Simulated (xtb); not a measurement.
**CH4Cl2Si2: a chain of runs**

Wanted: an optimisation with harmonic vibrations (singlet CH4Cl2Si2, GFN1-xTB), then an optimisation with harmonic vibrations (doublet [CH4Cl2Si2]−, GFN1-xTB), then charged excitations (singlet CH4Cl2Si2, GFN1-xTB) of CH4Cl2Si2. 

The results are computed with xtb 6.7.1 later snapshot.

1 further run of the same task is left out (for a known fault of the program).

### 1 The system as given

The species is CH4Cl2Si2 (9 atoms), meant as a singlet with charge 0. The coordinates come from a GFN2-xTB relaxation. The run starts from this shape.

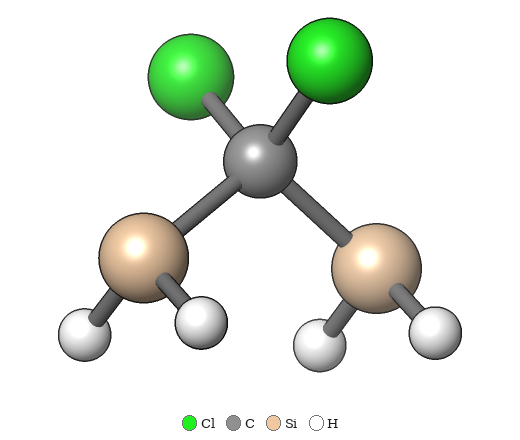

Viewed from a chosen angle; chlorine green, carbon grey, silicon light orange, hydrogen white.

### 2 An optimisation with harmonic vibrations at GFN1-xTB (ALPB ethanol) (run 1)

The input, geom.xyz:

```xyz
9
start
Cl     2.236770    -0.525710     0.745670
C      0.709520    -0.492470    -0.191600
Cl     0.840070    -1.616200    -1.580580
Si     0.352800     1.284780    -0.812340
Si    -0.762610    -0.991610     0.924120
H      0.291910     2.188580     0.330150
H     -0.859650     1.276370    -1.621960
H     -1.985080    -1.023810     0.131040
H     -0.823750    -0.099930     2.075500
```

The run is started by

```bash
xtb geom.xyz --alpb ethanol -c 0 --gfn1 --ohess tight | tee geom.out
```

The log of the run, cut to the lines that bear on the results:

```text
* xtb version 6.7.1
[...]
[WARNING] Please study the warnings concerning your input carefully
-1- prog_main_parseArguments: The use of '--gfn1' is discouraged, please use '--gfn 1' next time
########################################################################
[...]
      * Solvation model:               ALPB
        Solvent                        ethanol
[...]
        Solvent mass                       4.6070E+01 g/mol
[...]
          :  # basis functions                  52          :
[...]
          :  # electrons                        30          :
[...]
          :  Hamiltonian                  GFN1-xTB          :
[...]
          :  net charge                          0          :
          :  unpaired electrons                  0          :
[...]
   *** convergence criteria satisfied after 10 iterations ***
[...]
   *** GEOMETRY OPTIMIZATION CONVERGED AFTER 51 ITERATIONS ***
[...]
   *** convergence criteria satisfied after 3 iterations ***
[...]
         ::                     SUMMARY                     ::
         :::::::::::::::::::::::::::::::::::::::::::::::::::::
         :: total energy             -16.401451088648 Eh    ::
         :: w/o Gsasa/hb/shift       -16.400306660872 Eh    ::
         :: gradient norm              0.000146420900 Eh/a0 ::
         :: HOMO-LUMO gap              2.783774598130 eV    ::
         ::.................................................::
         :: SCC energy               -16.461828656492 Eh    ::
         :: -> electrostatic           0.005785755499 Eh    ::
         :: -> Gsolv                  -0.001927062879 Eh    ::
         ::    -> Gelec               -0.000782635104 Eh    ::
         ::    -> Gsasa               -0.005023009189 Eh    ::
         ::    -> Ghb                 -0.000090961329 Eh    ::
         ::    -> Gshift               0.003969542743 Eh    ::
         :: repulsion energy           0.065346781138 Eh    ::
         :: dispersion energy         -0.004969213294 Eh    ::
         :: halogen bond corr.         0.000000000000 Eh    ::
[...]
        15        2.0000           -0.3938653             -10.7176 (HOMO)
        16                         -0.2915635              -7.9338 (LUMO)
[...]
 projected vibrational frequencies (cm⁻¹)
eigval :       -0.00    -0.00     0.00     0.00     0.00     0.00
eigval :      104.14   132.90   178.50   224.72   241.08   337.93
eigval :      392.67   405.57   458.43   572.37   590.12   645.52
eigval :      736.33   863.53   909.75   923.00   978.83  1936.94
eigval :     2040.55  2161.49  2180.12
 reduced masses (amu)
    1:     10.57    2:     15.15    3:     22.12    4:     14.38    5:     10.34    6:     10.27
    7:      8.85    8:      9.32    9:      8.65   10:     13.93   11:      9.85   12:      1.29
[...]
         ::                  THERMODYNAMIC                  ::
         :::::::::::::::::::::::::::::::::::::::::::::::::::::
         :: total free energy         -16.395545324702 Eh   ::
         ::.................................................::
         :: total energy              -16.401451089285 Eh   ::
         :: zero point energy           0.038761879714 Eh   ::
         :: G(RRHO) w/o ZPVE           -0.032856115132 Eh   ::
         :: G(RRHO) contrib.            0.005905764582 Eh   ::
         :::::::::::::::::::::::::::::::::::::::::::::::::::::
[...]
          | TOTAL ENERGY              -16.401451089285 Eh   |
          | TOTAL ENTHALPY            -16.353860748979 Eh   |
          | TOTAL FREE ENERGY         -16.395545324702 Eh   |
          | GRADIENT NORM               0.000146423839 Eh/α |
[...]
```

Standard error:

```text
normal termination of xtb
```

It also wrote vibspectrum:

```text
$vibrational spectrum
#  mode     symmetry     wave number   IR intensity    selection rules
#                         cm**(-1)      (km*mol⁻¹)        IR
     1                      -0.00         0.00000          -
     2                      -0.00         0.00000          -
     3                       0.00         0.00000          -
     4                       0.00         0.00000          -
     5                       0.00         0.00000          -
     6                       0.00         0.00000          -
     7        a            104.14         0.45831         YES
     8        a            132.90         8.97434         YES
     9        a            178.50        16.86437         YES
    10        a            224.72         8.94831         YES
    11        a            241.08        20.93971         YES
    12        a            337.93        22.57068         YES
    13        a            392.67        20.87227         YES
    14        a            405.57        41.52895         YES
    15        a            458.43        54.94685         YES
    16        a            572.37        86.04805         YES
    17        a            590.12       260.72436         YES
    18        a            645.52       370.56819         YES
    19        a            736.33        87.82456         YES
    20        a            863.53       542.69481         YES
    21        a            909.75       255.68182         YES
    22        a            923.00        57.67814         YES
    23        a            978.83       250.96717         YES
    24        a           1936.94       698.12428         YES
    25        a           2040.55       354.55097         YES
    26        a           2161.49       360.50945         YES
    27        a           2180.12       218.96071         YES
$end
```

It also wrote xtbopt.xyz:

```text
9
 energy: -16.401451088648 gnorm: 0.000146420900 xtb: 6.7.1
Cl           2.28250341766616       -0.25315604881829        1.04950305181103
C            1.02783895310494       -0.13651271612170       -0.18726603490707
Cl           0.65620985135217       -1.81294152148885       -0.87202319552437
Si           0.34983352887836        1.18286970725005       -1.32585557656494
Si          -0.94307269225099       -0.27633419361476        0.28077147732543
H            1.02540187862008        2.30336449402677       -0.59508087895958
H           -1.50784135274500        0.94081919216619        0.90020560313170
H           -1.95316428998719       -0.74506358854751       -0.65405282838193
H           -0.93772929463848       -1.20304532474707        1.40379838213953
```

Wall time 0.91 s (1 thread of Arm Neoverse V2, shared host).

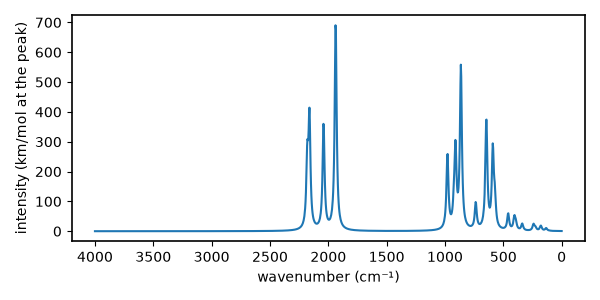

Harmonic infrared spectrum, unscaled, lines broadened by 10 cm⁻¹.

### 3 The doublet anion: an optimisation with harmonic vibrations at GFN1-xTB (ALPB ethanol) (run 3)

The input, .CHRG:

```
-1
```

The input, .UHF:

```
1
```

The input, struc.xyz:

```xyz
9

Cl     2.28250100    -0.25314600     1.04951100
C      1.02784000    -0.13650700    -0.18726300
Cl     0.65622200    -1.81293700    -0.87202400
Si     0.34983200     1.18287400    -1.32585200
Si    -0.94307200    -0.27634000     0.28076800
H      1.02539200     2.30337100    -0.59507300
H     -1.50784900     0.94081000     0.90020200
H     -1.95315800    -0.74507300    -0.65406100
H     -0.93772800    -1.20305300     1.40379300
```

The run is started by

```bash
xtb struc.xyz --ohess tight --gfn 1 --alpb ethanol > run.log
```

The log of the run:

```text
* xtb version 6.7.1
   ID    Z sym.   atoms
    1   17 Cl     1, 3
    2    6 C      2
    3   14 Si     4, 5
    4    1 H      6-9

           -------------------------------------------------
          |                Calculation Setup                |
           -------------------------------------------------

          program call               : xtb struc.xyz --ohess tight --gfn 1 --alpb ethanol
          coordinate file            : struc.xyz
          omp threads                :                     1

           -------------------------------------------------
          |                 G F N 1 - x T B                 |
           -------------------------------------------------

      * Hamiltonian:
        H0-scaling (s, p, d)           1.850000    2.250000    2.000000
        zeta-weighting                 0.000000
      * Dispersion:
        s8                             2.400000
        a1                             0.630000
        a2                             5.000000
        s9                             0.000000
      * Repulsion:
        kExp                           1.500000
        rExp                           1.000000
      * Coulomb:
        alpha                          2.000000
        third order                    atomic
        anisotropic                    false
      * Halogen bond correction:
        rad-scale                      1.300000
        damping                        0.440000

      * Solvation model:               ALPB
        Solvent                        ethanol
        Parameter file                 internal GFN1-xTB/ALPB
        Dielectric constant                2.5300E+01
        Reference state                gsolv [1 M gas/solution]
        Free energy shift                  3.9695E-03 Eh       2.4909E+00 kcal/mol
        Temperature                        2.9815E+02 K
        Density                            7.8930E-01 kg/L
        Solvent mass                       4.6070E+01 g/mol
        Interaction kernel             P16
        Born radius scaling (c1)           1.6636E+00
        Born radii integrator          GBOBC
        Born offset                        0.0000E+00 a0       0.0000E+00 AA
        H-bond correction              true
        Ion screening                  false
        Surface tension                    1.0000E-05 Eh       1.5569E+01 dyn/cm
        Grid points                               230 per atom

          ...................................................
          :                      SETUP                      :
          :.................................................:
          :  # basis functions                  52          :
          :  # atomic orbitals                  48          :
          :  # shells                           22          :
          :  # electrons                        31          :
          :  # halogen bonds                     0          :
          :  max. iterations                   250          :
          :  Hamiltonian                  GFN1-xTB          :
          :  restarted?                      false          :
          :  GBSA solvation                   true          :
          :  PC potential                    false          :
          :  electronic temp.          300.0000000     K    :
          :  accuracy                    1.0000000          :
          :  -> integral cutoff          0.2500000E+02      :
          :  -> integral neglect         0.1000000E-07      :
          :  -> SCF convergence          0.1000000E-05 Eh   :
          :  -> wf. convergence          0.2000000E-04 e    :
          :  Broyden damping             0.4000000          :
          :  net charge                         -1          :
          :  unpaired electrons                  1          :
          ...................................................

 iter      E             dE          RMSdq      gap      omega  full diag
   1    -16.6552715 -0.166553E+02  0.643E+00    1.78       0.0  T
   2    -16.7310857 -0.758142E-01  0.412E+00    1.74       1.0  T
   3    -16.7409870 -0.990134E-02  0.209E+00    1.86       1.0  T
   4    -16.7565873 -0.156003E-01  0.935E-01    1.90       1.0  T
   5    -16.7537693  0.281800E-02  0.867E-01    1.89       1.0  T
   6    -16.7426002  0.111691E-01  0.995E-01    1.71       1.0  T
   7    -16.7662206 -0.236204E-01  0.116E+00    1.91       1.0  T
   8    -25.6031363 -0.883692E+01  0.115E+01    0.52       1.0  T
   9    -16.7343824  0.886875E+01  0.378E+00    1.53       1.0  T
  10    -16.7370641 -0.268171E-02  0.235E+00    1.63       1.0  T
  11    -16.7451476 -0.808354E-02  0.971E-01    1.80       1.0  T
  12    -16.7476779 -0.253032E-02  0.102E+00    1.85       1.0  T
  13    -16.7503823 -0.270433E-02  0.109E+00    1.88       1.0  T
  14    -16.7362480  0.141342E-01  0.258E+00    1.63       1.0  T
  15    -16.8609104 -0.124662E+00  0.766E+00    1.10       1.0  T
  16    -16.8199731  0.409373E-01  0.717E+00    1.18       1.0  T
  17    -36.6965518 -0.198766E+02  0.235E+01    0.31       1.0  T
  18    -41.0643684 -0.436782E+01  0.250E+01    0.20       1.0  T
  19   -181.2415562 -0.140177E+03  0.487E+01    0.39       1.0  T
  20   -181.6423590 -0.400803E+00  0.488E+01    0.39       1.0  T
  21   -183.8886051 -0.224625E+01  0.494E+01    0.40       1.0  T
  22   -184.6156567 -0.727052E+00  0.497E+01    0.40       1.0  T
  23   -180.7915129  0.382414E+01  0.486E+01    0.38       1.0  T
  24   -191.5515672 -0.107601E+02  0.528E+01    0.49       1.0  T
  25   -188.3363069  0.321526E+01  0.508E+01    0.42       1.0  T
  26   -192.1977261 -0.386142E+01  0.611E+01    0.14       1.0  T
  27   -193.0982792 -0.900553E+00  0.539E+01    0.38       1.0  T
[... 210 lines of this table left out ...]
 238   -196.9468750 -0.253671E+00  0.599E+00    0.25       1.0  T
 239   -195.4398848  0.150699E+01  0.858E+00    0.48       1.0  T
 240   -196.9969238 -0.155704E+01  0.557E+00    0.25       1.0  T
 241   -196.3305205  0.666403E+00  0.704E+00    0.25       1.0  T
 242   -196.9026224 -0.572102E+00  0.597E+00    0.24       1.0  T
 243   -195.3689533  0.153367E+01  0.850E+00    0.48       1.0  T
 244   -196.9608769 -0.159192E+01  0.546E+00    0.25       1.0  T
 245   -196.7332787  0.227598E+00  0.608E+00    0.25       1.0  T
 246   -196.9772010 -0.243922E+00  0.555E+00    0.25       1.0  T
 247   -196.0108169  0.966384E+00  0.738E+00    0.35       1.0  T
 248   -196.9888001 -0.977983E+00  0.531E+00    0.25       1.0  T
 249   -196.4740837  0.514716E+00  0.637E+00    0.27       1.0  T
 250   -196.9470263 -0.472943E+00  0.551E+00    0.24       1.0  T

   *** convergence criteria cannot be satisfied within 250 iterations ***

         #    Occupation            Energy/Eh            Energy/eV
      -------------------------------------------------------------
         1        2.0000          -44.2097842           -1203.0095
       ...           ...                  ...                  ...
        10        2.0000           -1.8679707             -50.8301
        11        2.0000           -1.8025596             -49.0501
        12        2.0000           -1.4304385             -38.9242
        13        2.0000           -1.3506983             -36.7544
        14        2.0000           -1.2691681             -34.5358
        15        1.9591           -1.2468013             -33.9272
        16        1.0312           -1.2408037             -33.7640 (HOMO)
        17        0.0097           -1.2320022             -33.5245 (LUMO)
        18                         -1.1711833             -31.8695
        19                         -1.1391490             -30.9978
        20                         -1.1103810             -30.2150
        21                         -1.1047947             -30.0630
       ...                                ...                  ...
        48                         12.3739006             336.7110
      -------------------------------------------------------------
                  HL-Gap            0.0088015 Eh            0.2395 eV
             Fermi-level           -1.2401023 Eh          -33.7449 eV

 SCC (total)                   0 d,  0 h,  0 min,  0.294 sec
 SCC setup                      ...        0 min,  0.000 sec (  0.059%)
 Dispersion                     ...        0 min,  0.000 sec (  0.006%)
 classical contributions        ...        0 min,  0.000 sec (  0.002%)
 integral evaluation            ...        0 min,  0.002 sec (  0.770%)
 iterations                     ...        0 min,  0.288 sec ( 97.806%)
 molecular gradient             ...        0 min,  0.004 sec (  1.307%)
 printout                       ...        0 min,  0.000 sec (  0.046%)

########################################################################
[ERROR] Program stopped due to fatal error
-3- Single point calculation terminated
-2- xtb_calculator_singlepoint: Electronic structure method terminated
-1- scf: Self consistent charge iterator did not converge
########################################################################
```

Standard error:

```text
ERROR STOP
Error termination. Backtrace:
abnormal termination of xtb
```

Wall time 0.31 s (1 thread of Arm Neoverse V2, shared host).

The iterations ended before the threshold was met.

[end of part 1 of 2]
